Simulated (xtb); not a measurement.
**SiNH3OF2 (SMILES N[Si](O)(F)F): GFN1-xTB**

Aim: the energy change on altering one bond length of SiNH3OF2 at GFN1-xTB, from 2 runs. 

Program for the calculation: xtb 6.7.1.

18 further runs of the same task are left out: 18 set aside as unsound or not needed.

## Step 1: The molecule

The species is SiNH3OF2 (8 atoms), meant as a singlet with charge 0. As SMILES, `N[Si](O)(F)F`. Geometry: relaxed at PBE0-D4/def2-TZVP. This is one conformer, not always the lowest.

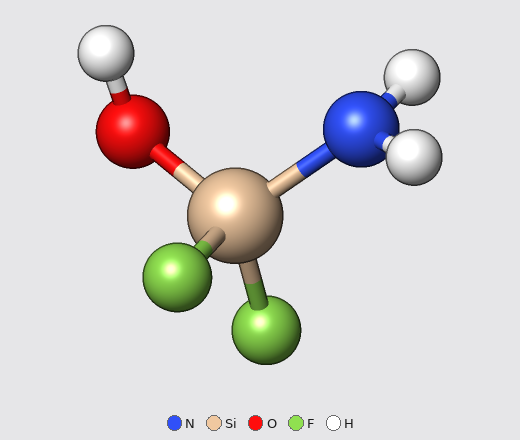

Viewed from a chosen angle; nitrogen blue, silicon light orange, oxygen red, fluorine green, hydrogen white.

## Step 2: Energy and gradient at GFN1-xTB

coord

```
$coord
     -0.835825864922      1.978165307258      0.633814142199  n
      0.282892000856     -0.616428661853     -0.836770727984  si
      0.731890928068     -2.945894055679      1.093962453546  o
     -1.488348295755     -1.758201186352     -2.954208850627  f
      2.788290896885      0.234515012066     -2.235734978045  f
     -2.392393273776      1.899930645699      1.723241253046  h
     -0.589027633046      3.702729368592     -0.129068294312  h
      1.676753990380     -2.602530818835      2.599318284423  h
$end
```

On the command line:

```sh
$ xtb coord --grad --gfn 1 --json > out.txt
```

The program printed:

```text
* xtb version 6.7.1
[...]
          :  # basis functions                  32          :
[...]
          :  # electrons                        32          :
[...]
          :  Hamiltonian                  GFN1-xTB          :
[...]
          :  net charge                          0          :
          :  unpaired electrons                  0          :
[...]
   *** convergence criteria satisfied after 9 iterations ***
[...]
         ::                     SUMMARY                     ::
         :::::::::::::::::::::::::::::::::::::::::::::::::::::
         :: total energy             -21.905900950426 Eh    ::
         :: gradient norm              0.029463773670 Eh/a0 ::
         :: HOMO-LUMO gap              7.474430422260 eV    ::
         ::.................................................::
         :: SCC energy               -22.026425383089 Eh    ::
         :: -> electrostatic           0.077224717992 Eh    ::
         :: repulsion energy           0.122524621012 Eh    ::
         :: dispersion energy         -0.002000188349 Eh    ::
         :: halogen bond corr.         0.000000000000 Eh    ::
         :: add. restraining           0.000000000000 Eh    ::
         :: total charge               0.000000000000 e     ::
         :::::::::::::::::::::::::::::::::::::::::::::::::::::
[...]
        16        2.0000           -0.4185177             -11.3884 (HOMO)
        17                         -0.1438374              -3.9140 (LUMO)
[...]
     #   Z sym  total        # sym  WBO       # sym  WBO       # sym  WBO
 ---------------------------------------------------------------------------
     1   7 n    3.210 --     2 si   1.293     6 h    0.917     7 h    0.914
     2  14 si   5.164 --     3 o    1.343     1 n    1.293     4 f    1.226
                             5 f    1.214
     3   8 o    2.252 --     2 si   1.343     8 h    0.833
     4   9 f    1.313 --     2 si   1.226
     5   9 f    1.296 --     2 si   1.214
     6   1 h    0.958 --     1 n    0.917
     7   1 h    0.956 --     1 n    0.914
     8   1 h    0.873 --     3 o    0.833
 ---------------------------------------------------------------------------
[...]
          | TOTAL ENERGY              -21.905900950426 Eh   |
          | GRADIENT NORM               0.029463773670 Eh/α |
          | HOMO-LUMO GAP               7.474430422260 eV   |
           -------------------------------------------------
[...]
```

Standard error:

```text
normal termination of xtb
```

Run time: 0.071 s. Hardware: 1 thread of Intel Xeon Platinum 8259CL at 2.50GHz (Skylake/Cascade Lake), shared host.

## Step 3: The distorted shape at the same level

in.coord

```
$coord angs
    -0.5467740     0.3167610     0.6583420  N
     0.0452260    -1.0562390    -0.1198580  Si
     0.2828260    -2.2889390     0.9018420  O
    -0.8920740    -1.6604390    -1.2403580  F
     1.3710260    -0.6059390    -0.8601580  F
    -1.3704740     0.2753610     1.2348420  H
    -0.3117000     1.9594000    -0.0683000  H
     0.7828260    -2.1072390     1.6984420  H
$end
```

On the command line:

```sh
$ xtb --gfn 1 --grad --chrg 0 -- in.coord | tee run.log
```

The program printed:

```text
* xtb version 6.7.1
[...]
          :  # basis functions                  32          :
[...]
          :  # electrons                        32          :
[...]
          :  Hamiltonian                  GFN1-xTB          :
[...]
          :  net charge                          0          :
          :  unpaired electrons                  0          :
[...]
   *** convergence criteria satisfied after 10 iterations ***
[...]
         ::                     SUMMARY                     ::
         :::::::::::::::::::::::::::::::::::::::::::::::::::::
         :: total energy             -21.771737111301 Eh    ::
         :: gradient norm              0.111598053188 Eh/a0 ::
         :: HOMO-LUMO gap              2.441794701757 eV    ::
         ::.................................................::
         :: SCC energy               -21.872885392123 Eh    ::
         :: -> electrostatic           0.075663973991 Eh    ::
         :: repulsion energy           0.103330022925 Eh    ::
         :: dispersion energy         -0.002181742103 Eh    ::
         :: halogen bond corr.         0.000000000000 Eh    ::
         :: add. restraining           0.000000000000 Eh    ::
         :: total charge              -0.000000000000 e     ::
         :::::::::::::::::::::::::::::::::::::::::::::::::::::
[...]
        16        2.0000           -0.4184470             -11.3865 (HOMO)
        17                         -0.3287127              -8.9447 (LUMO)
[...]
     #   Z sym  total        # sym  WBO       # sym  WBO       # sym  WBO
 ---------------------------------------------------------------------------
     1   7 N    3.158 --     2 Si   1.300     6 H    0.920     7 H    0.864
     2  14 Si   5.194 --     3 O    1.332     1 N    1.300     4 F    1.223
                             5 F    1.212
     3   8 O    2.257 --     2 Si   1.332     8 H    0.834
     4   9 F    1.311 --     2 Si   1.223
     5   9 F    1.293 --     2 Si   1.212
     6   1 H    0.966 --     1 N    0.920
     7   1 H    0.981 --     1 N    0.864
     8   1 H    0.873 --     3 O    0.834
 ---------------------------------------------------------------------------
[...]
          | TOTAL ENERGY              -21.771737111301 Eh   |
          | GRADIENT NORM               0.111598053188 Eh/α |
          | HOMO-LUMO GAP               2.441794701757 eV   |
           -------------------------------------------------
[...]
```

Standard error:

```text
normal termination of xtb
```

Run time: 0.048 s. Hardware: 1 thread of Intel Xeon Platinum 8259CL at 2.50GHz (Skylake/Cascade Lake), shared host.

## Step 4: What came out

Level: GFN1-xTB.

| quantity | value |
| --- | --- |
| first shape: total energy | -21.90590 Eh |
| first shape: dipole moment | 4.09 D |
| first shape: HOMO energy | -11.39 eV |
| first shape: LUMO energy | -3.91 eV |
| first shape: HOMO–LUMO gap | 7.47 eV |
| first shape: dispersion energy | -5.25 kJ/mol |
| first shape: largest force on an atom | 0.928 eV/Å |
| distorted shape: total energy | -21.77174 Eh |
| distorted shape: dipole moment | 4.02 D |
| distorted shape: HOMO energy | -11.39 eV |
| distorted shape: LUMO energy | -8.94 eV |
| distorted shape: HOMO–LUMO gap | 2.44 eV |
| distorted shape: dispersion energy | -5.73 kJ/mol |
| distorted shape: largest force on an atom | 4.314 eV/Å |
| energy change with the N1–H7 bond stretched from 1.006 to 1.811 Å | 3.651 eV |

With the N1–H7 bond stretched from 1.006 to 1.811 Å the energy rises by 3.65 eV (84 kcal/mol). The first shape isn't relaxed at this level, so the change isn't measured from a minimum. The largest force (first shape) is 0.93 eV/Å: the shape isn't a stationary point for this species at this level.
